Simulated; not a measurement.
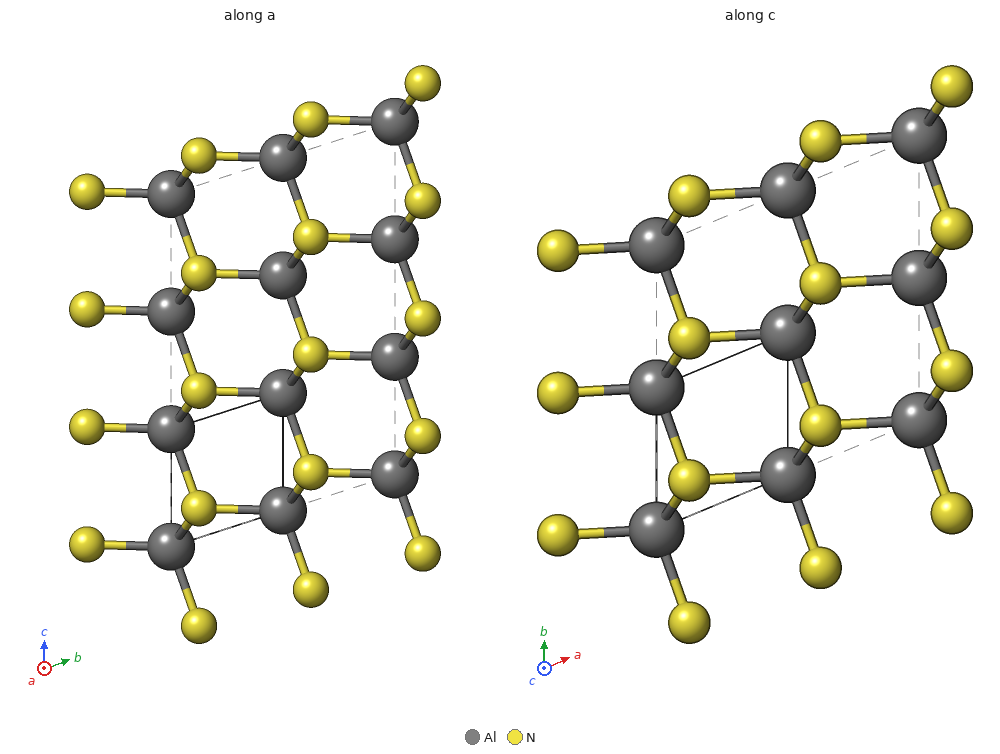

We look at a ball-and-stick model of the crystal along the a axis and along the c axis. A 2×2×3 array of cells is drawn; the simulation cell has the solid edges. Some atoms of the next cells are drawn as well.

The program read this input:
```yaml
crystal:
  lattice:
    - [0.0, 2.1193301201, 2.2489384552]
    - [2.1193301201, 0.0, 2.2489384552]
    - [2.1193301201, 2.1193301201, 0.0]
  atoms:
    - { symbol: Al, position: [0.0, 0.0, 0.0] }
    - { symbol: "N", position: [0.25, 0.25, 0.25] }
kpoints:
  mp_grid: { grid: [8, 8, 8] }
hamiltonian:
  xc: r2scan
scf:
  occupations: { method: fixed }
dielectric: {}
```
Run as:
```sh
dft run input.yaml --threads 2 --pin off --max-ram 20275MiB --backend cpu --events-out ev --progress --plain --runs-dir out
```

Results below were computed with DFT, r2SCAN, plane waves, PAW; the settings were a 500 eV plane-wave basis, k-point mesh 8×8×8, no spin polarisation.

Question: Is the electronic structure metallic or gapped?

Answer: An insulator at this level, with a gap of 3.76 eV, indirect; the smallest direct gap is 5.02 eV.

Question: How large is ε∞?

Answer: ε∞ averages 4.2.

The model was built from a structure type filled with these elements by a generator (whether the compound takes this form wasn't checked). The cell was then strained or its atoms displaced on purpose. It was run through an electronic-structure code as a DFT input.

The run behind this (2 atoms in its input) took 24 s (wall time) on 2 threads of AMD EPYC 7R13 (Zen 3), with a peak memory of 0.88 GiB. The host was shared, so the time is rough. The program was a development build.
